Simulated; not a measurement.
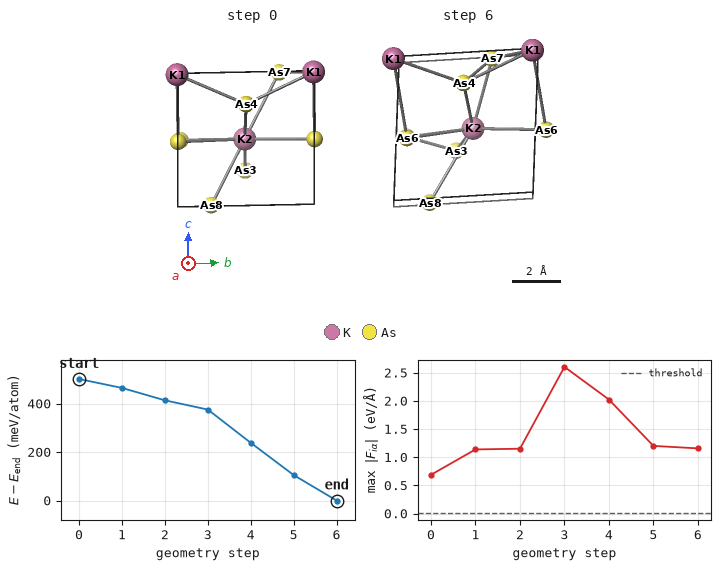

First and last geometry of a relaxation of solid KAs₃ (built on the A15_223 type) (coarse preliminary run), with the history of the run. Style: ball-and-stick. Shown: the cell of the calculation, along the a axis.

Case: A15 type (Pm-3n, No. 223); cell x1, atoms moved at random (sigma 0.05 Å) and cell strained at random (1.5 %), then relaxed without symmetry.

All numbers below come from DFT PBE, scalar-relativistic, plane waves, PAW. Set-up: plane-wave cutoff 420 eV; k-point mesh 4 × 4 × 4; occupations gaussian; smearing width 0.1 eV; no spin polarisation; cell and atoms relaxed; force threshold 0.015 eV/Å; at most 120 steps.

What do the curves and the structures tell?

Answer. The run was cut off at its time limit before the relaxation converged, so the last structure is only a point on the way. Over 6 geometry steps the energy falls by 501 meV per atom. Largest force component: 0.69 eV/Å at the start, 1.2 eV/Å at the end. The pressure goes from −0.02 to 2.13 GPa. The largest move relative to the cell is that of an As atom, 0.75 Å along [−1 −1 2]. Largest moves by element: As 0.75 Å, K 0.49 Å. The drawn cell changes as follows: a 5.737 → 5.943 Å (+3.6 %), b 5.780 → 5.900 Å (+2.1 %), c 5.650 → 6.111 Å (+8.1 %), α 88.9° → 84.4°, β 90.2° → 85.0°, γ 89.7° → 89.2°; the volume changes by +13.4 %. Some distances before and after: As–As 3.415 → 2.387 Å, As–As 3.473 → 2.470 Å, As–As 3.387 → 2.455 Å, As–K 3.132 → 3.905 Å. New bonds form: As–As (3.42 → 2.39 Å). Among the angles between lasting bonds that change: K–As–K 99.3° → 122.0°, K–As–K 101.8° → 79.4°, K–As–K 102.8° → 80.8°. The space group stays P1 (No. 1). Cost: 8.3 min on 1 thread of Arm Neoverse V1, on a shared host, peak memory 0.58 GiB.

```csv
step,"E − E(0), meV/atom","largest force component, eV/Å","pressure, GPa","volume, Å³/atom"
0,0.00,0.6880,-0.02,23.417
1,-36.78,1.1382,0.18,23.484
2,-87.87,1.1508,1.61,23.556
3,-126.11,2.6041,5.34,23.644
4,-263.21,2.0241,5.45,23.931
5,-396.39,1.2009,5.34,24.411
6,-501.50,1.1569,2.13,26.559
```
